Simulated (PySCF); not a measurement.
**Run report: BH, frequency calculation**

BH, computed with RKS-based PBE, B def2-TZVP, H def2-TZVP; non-relativistic Hamiltonian; density fitting (PySCF 2.14.0).

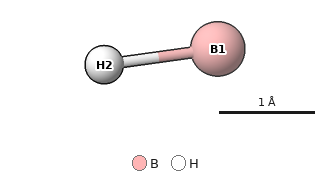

*The structure as given in the input (ball-and-stick view, seen at a tilt; atoms are numbered from 1 in the order of the input).*

**Input file**
```python
from pyscf import gto, scf, dft
mol = gto.M(atom='''
B     -0.000000     0.000000    -0.105013
H      0.000000    -0.000000     1.147149''',
    basis={'B': 'def2-TZVP', 'H': 'def2-TZVP'},
    charge=0, spin=0)
mf = dft.RKS(mol, xc='PBE')
mf.grids.atom_grid = (75, 302)
aux = {'B': 'def2-universal-JKFIT', 'H': 'def2-universal-JKFIT'}
mf = mf.density_fit(auxbasis=aux)
mf.conv_tol = 1e-09
mf.diis_space = 10
mf.max_cycle = 60
mf.verbose = 4
mf.kernel()
```

The script is an equivalent of the set-up of the self-consistent field. The run itself was carried out by a driver, which started from the orbitals of the step before it where there was one and computed the further properties.

Run as:
```bash
OMP_NUM_THREADS=2 python axn.py task.json out
```

**The program's output**
```
init E= -25.2389838694828
  HOMO = -0.203187878169414  LUMO = -0.127835406793285  gap/eV = 2.05045
cycle= 1 E= -25.2389838694828  delta_E= -3.91e-14  |g|= 1.37e-08  |ddm|= 5.75e-08
  HOMO = -0.20318787078606  LUMO = -0.127835399693949  gap/eV = 2.05045
Extra cycle  E= -25.2389838694828  delta_E= -3.55e-15  |g|= 1.19e-08  |ddm|= 5.05e-08
converged SCF energy = -25.2389838694828
```

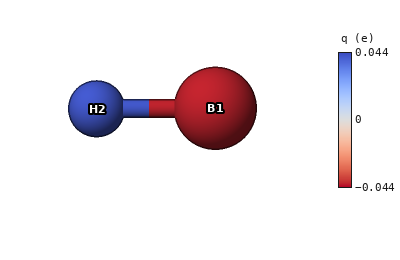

*Mulliken charges, as the colour of each atom (ball-and-stick view, seen at a tilt; atoms are numbered from 1 in the order of the input).*

By element: B −0.04 and H +0.04 e.

**Results in brief**

```tsv
quantity	value
outcome	converged
total energy	−25.238984 hartree
HOMO	−5.53 eV
LUMO	−3.48 eV
zero-point energy	0.005114 hartree
dipole moment	1.50 D
wavenumbers, lowest and highest	2245 cm⁻¹
hardware	2 threads of Arm Neoverse V2, 24 GiB of memory available, shared host
wall time	1.6 s (CPU time 2.4 s)
peak memory	0.38 GiB
```
